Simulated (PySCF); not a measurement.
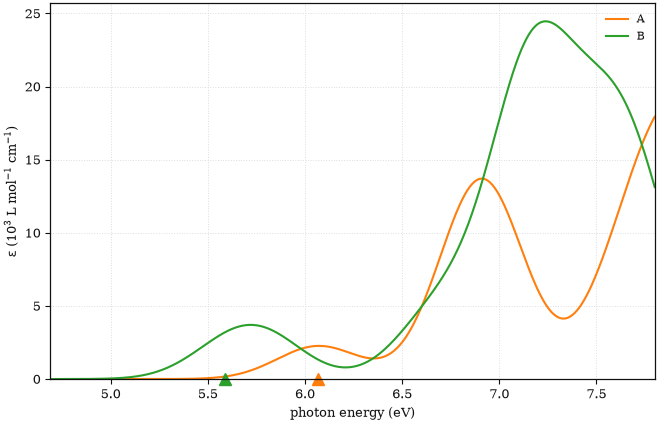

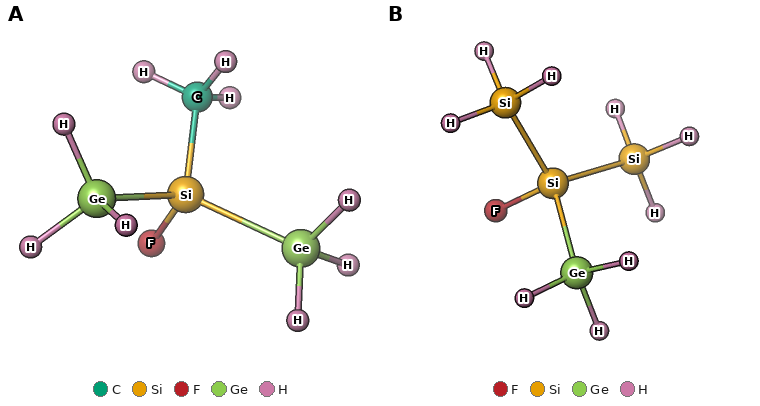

Related molecules: A is CH₉FGe₂Si, SMILES C[Si](F)([GeH3])[GeH3], singlet; B is GeSi₃H₉F, SMILES F[Si]([SiH3])([SiH3])[GeH3], singlet. Vertical TDDFT absorption, ωB97X-D/def2-SVPD, PySCF, at a GFN2-xTB geometry (no frequency check); Gaussians of 1/e half-width 0.30 eV, triangles mark S1, and the range ends where the computed states of one molecule run out.

### How does the lowest singlet move?

A: 6.07 eV (f = 0.042, mainly HOMO → LUMO (92 %)); B: 5.59 eV (f = 0.032, mainly HOMO → LUMO (96 %)). From A to B it shifts 0.48 eV to the red.

### And the brightest state of each within the range drawn?

A: S3 at 6.92 eV, f = 0.24; B: S5 at 7.13 eV, f = 0.25.

Caveats, for all or some of the runs: core orbitals are frozen in the response; the tight-binding geometry is rougher than a DFT one and adds to the error.

Timing: of two timed runs behind this (TDDFT wB97X-D/def2-SVPD; inputs of 14 atoms), the shorter needed 79 s of wall time and the longer 1.9 min, on one thread of Arm Neoverse N1. The hosts were shared, so the times are rough.
